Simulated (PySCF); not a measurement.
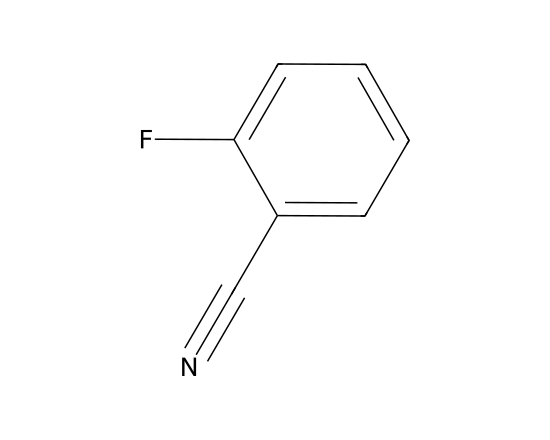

2D structure.

Question: Transcribe the drawing into SMILES.

Answer: N#Cc1ccccc1F

Question: Give the formula, hydrogens included.

Answer: C7H4FN.

Question: An optimisation with PBE0-D3(BJ)/def2-SVP gave a structure of which point group?

Answer: Cs.

The parts below concern this one geometry. Atoms keep their numbers from picture to picture. The computed structure is the end point of a PBE0-D3(BJ)/def2-SVP optimisation. No frequency run is at hand to confirm it as a minimum.

Shape

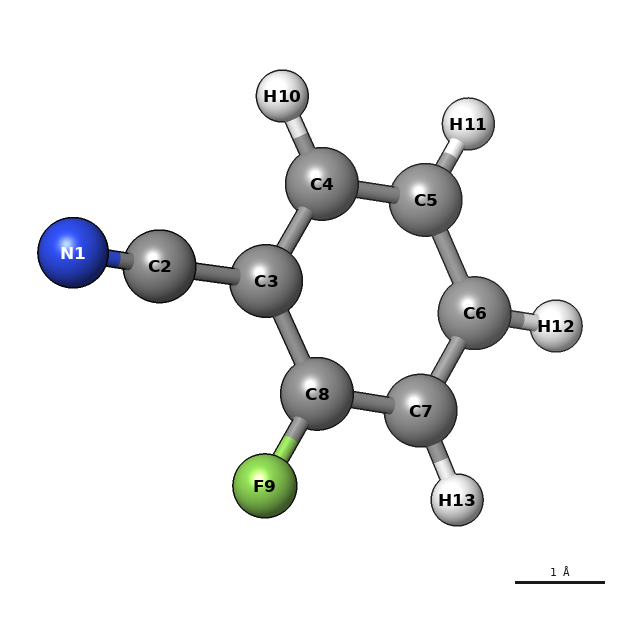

Atoms carry their numbers in the input. No frequency run is at hand to confirm it as a minimum.

Give these bond angles: N1–C2–C3, C3–C4–C5, C3–C8–C7, C3–C8–F9, C4–C5–H11, C5–C4–H10, C5–C6–C7, C5–C6–H12, C6–C5–H11, C6–C7–C8, C6–C7–H13, C8–C7–H13.

```json
{"angle": "N1–C2–C3", "degrees": "179.0"}
{"angle": "C3–C4–C5", "degrees": "120.4"}
{"angle": "C3–C8–C7", "degrees": "121.3"}
{"angle": "C3–C8–F9", "degrees": "119.1"}
{"angle": "C4–C5–H11", "degrees": "119.9"}
{"angle": "C5–C4–H10", "degrees": "120.9"}
{"angle": "C5–C6–C7", "degrees": "120.6"}
{"angle": "C5–C6–H12", "degrees": "120.0"}
{"angle": "C6–C5–H11", "degrees": "120.3"}
{"angle": "C6–C7–C8", "degrees": "119.1"}
{"angle": "C6–C7–H13", "degrees": "122.0"}
{"angle": "C8–C7–H13", "degrees": "118.9"}
```

Dipole moment

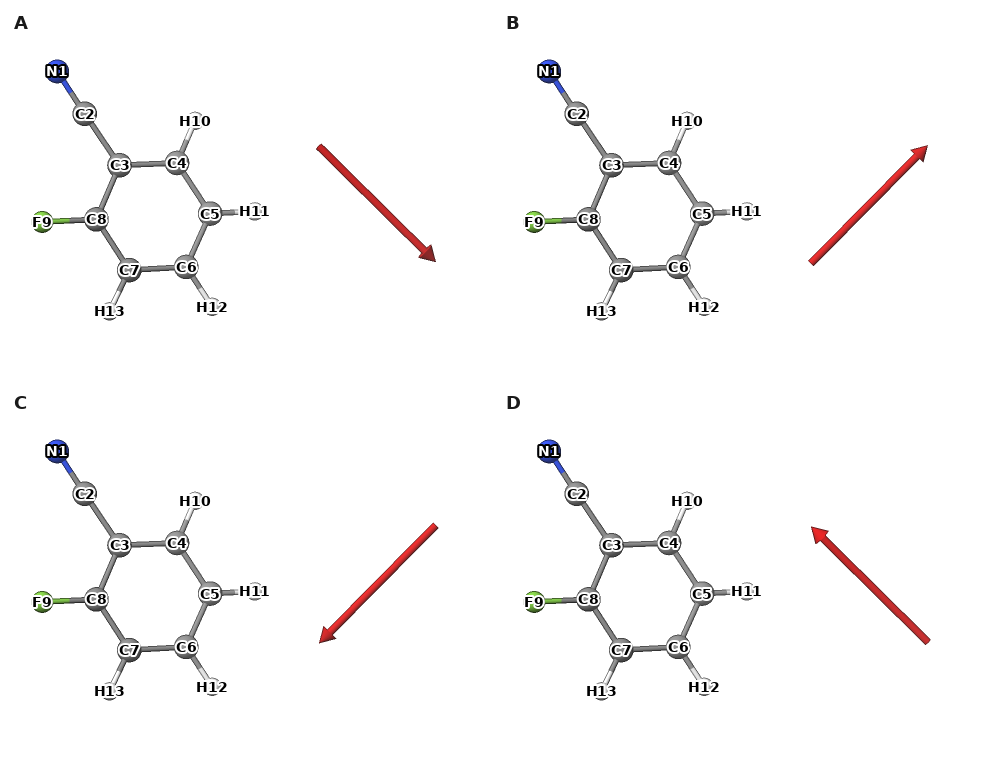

The same molecule four times, each with an arrow. No frequency run is at hand to confirm it as a minimum. Properties computed with ωB97X-D/pcSseg-1 in chloroform (IEF-PCM) (PySCF 2.14.0).

Question: Which arrow points along the dipole moment, from the negative to the positive end?

Answer: A. The dipole moment is 6.61 D; it points from the side of N1 to the side of H12 (the outermost atoms at the two ends).

Ring current

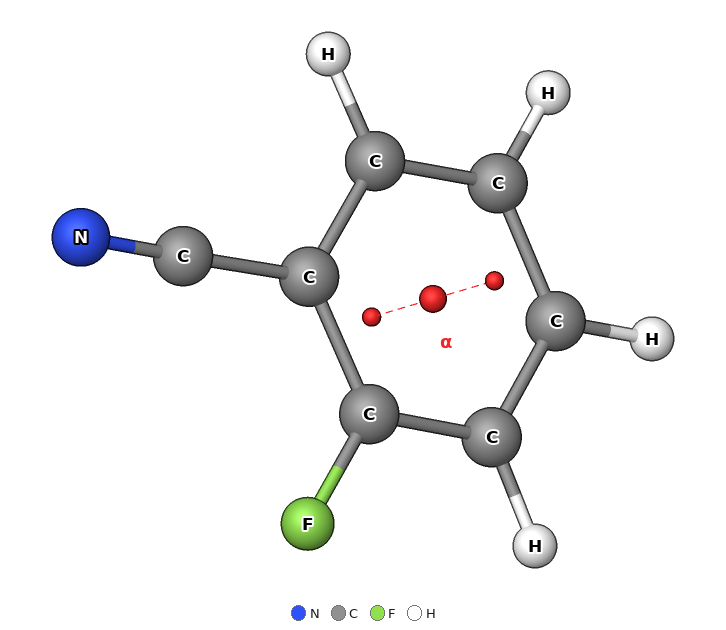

The small points mark where nucleus-independent chemical shifts (NICS) were computed: at the centre of each lettered ring and 1 Å above and below it. No frequency run is at hand to confirm it as a minimum. Properties computed with GIAO ωB97X-D/pcSseg-1 NMR shielding, non-relativistic, IEF-PCM chloroform (PySCF 2.14.0).

Give NICS(0), NICS(1) and the out-of-plane component NICS(1)zz for each ring (means of the two sides).

| ring | members | NICS(0) | NICS(1) | NICS(1)zz |
| --- | --- | --- | --- | --- |
| α | C6 | −10.3 | −11.3 | −27.1 |

Values in ppm.

Question: What do the values say about the ring currents?

Answer: Ring α: diatropic, as in an aromatic ring. NICS is one index among several.

Excitation

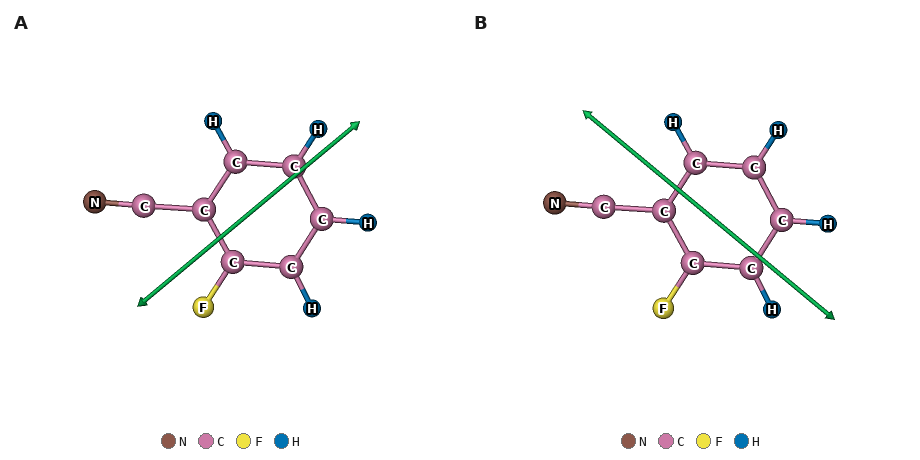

The double arrows show the directions of two transition dipoles from the ground state (lengths mean nothing). No frequency run is at hand to confirm it as a minimum. Properties computed with TDDFT CAM-B3LYP/def2-SVPD, vertical, gas phase, core orbitals frozen in the response (PySCF 2.14.0).

Question: One belongs to singlet state 4 and one to singlet state 5. Which is which?

Answer: A: state 4, 6.74 eV (184 nm), oscillator strength 0.47, mainly HOMO → LUMO+1 (weight 0.67).
B: state 5, 6.86 eV (181 nm), oscillator strength 0.48, mainly HOMO−1 → LUMO+1 (weight 0.74).

Wall times with 13 atoms in the input: wB97X-D/pcSseg-1 NMR shielding, 67 s; PBE0-D3(BJ)/def2-SVP geometry optimisation, 1.7 min; TDDFT CAM-B3LYP/def2-SVPD, 1.9 min. They ran on one thread (processor not recorded). This isn't a like-for-like benchmark.
